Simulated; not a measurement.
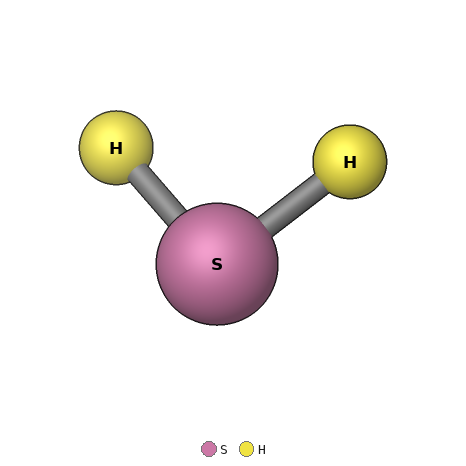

Ball-and-stick drawing of a structure. Every bond is drawn as one stick, whatever its order.

Which formula does it have?

Answer. H₂S, 3 atoms: 2 hydrogen and 1 sulfur.

Give the symmetry (Schoenflies symbol).

Answer. C2v.

How many bonds of each kind are drawn?

Answer. 2 S–H. Sticks follow a distance rule.

The parts below concern this one geometry. Atoms keep their numbers from picture to picture. Computed geometry: PBE0-D4/def2-TZVP optimisation.

**Geometry**

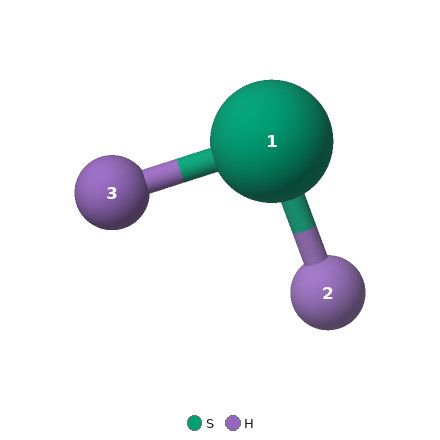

Atoms carry their numbers in the input.

Give these bond angles: H2–S1–H3.

```
   angle  degrees
H2–S1–H3     92.3
```

**Vibrations**

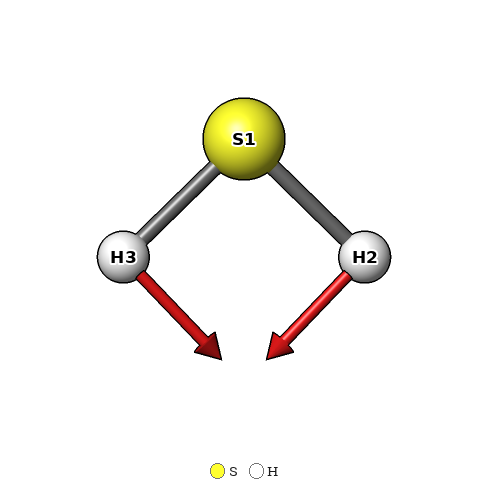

The arrows show one normal mode. Harmonic vibrations computed with RKS PBE0-D4/def2-TZVP at a stationary point of the same level.

Describe the motion.

Answer. Mostly H–S–H bending.

At what wavenumber does it lie?

Answer. 1209 cm⁻¹; it is mode 1 of 3 counted from the lowest.

**Dipole moment**

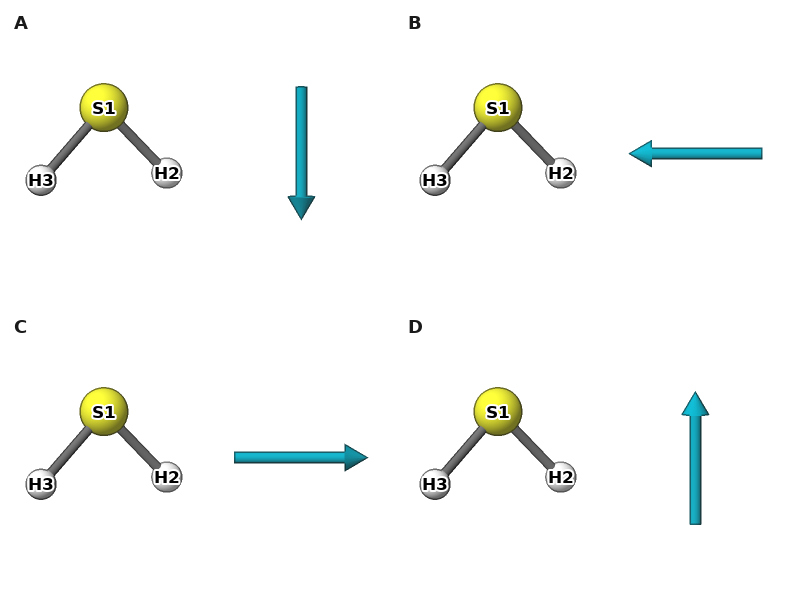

The same molecule four times, each with an arrow. Level of theory: RKS PBE0-D4/def2-TZVP.

Which arrow points along the dipole moment, from the negative to the positive end?

Answer. A. The dipole moment is 1.16 D; it points from the side of S1 to the side of H2, H3 (the outermost atoms at the two ends).

**Charges**

The questions are on Mulliken charges. Method: RKS PBE0-D4/def2-TZVP.

Give the Mulliken charges atom by atom.

```
atom  value (e)
  S1      −0.35
  H2       0.17
  H3       0.17
```

Mulliken values depend strongly on the basis set and can even reverse the polarity of a bond.

Wall times with 3 atoms in the input: PBE0-D4/def2-TZVP relaxation, 0.4 s; PBE0-D4/def2-TZVP vibrational analysis, 0.9 s. They ran on 8 threads of Arm Neoverse V2. Launch command: `dft run in.yaml --threads 8 --pin off --events-out ev --progress --plain --max-ram 19148MiB`. Each time covers all that its run computed. The hosts were shared with other jobs. The program was a development build.
